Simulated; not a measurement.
# Electrostatic potential of Mo₂NF₂ MXene under Ti₂N(OH)₂ MXene

Mo₂NF₂ MXene under Ti₂N(OH)₂ MXene between vacuum on both sides (PBE-D3(BJ), 18 × 18 k-points in the plane). The curve is the electrostatic potential energy of an electron, averaged over planes parallel to the surface; zero is the Fermi level.

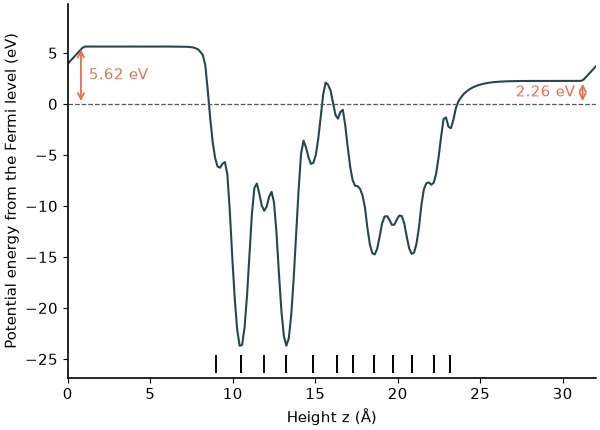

Away from the layers the potential is flat, and its height above the Fermi level is the work function: 2.26 eV on the upper face and 5.62 eV on the lower one. The difference of 3.36 eV is the step that the slab's dipole makes between its two sides. The kink at the cell's edge is the counter-step of the dipole correction. The ticks at the foot mark the 12 atomic layers, 14.2 Å from the first to the last. Near the atoms the curve depends on how their cores are smoothed; only its flat parts count here. Both sheets share one cell in the plane, so at least one of them is strained.

Unless a measurement is named, the values are calculated.

Measured cost: 40 s on 4 threads of Intel Xeon Platinum 8488C (Sapphire Rapids), shared host (SCF, bands and DOS, PBE-D3(BJ), TiMoHNOF, 12 atoms, k-mesh 18×18×1, cutoff 420 eV).
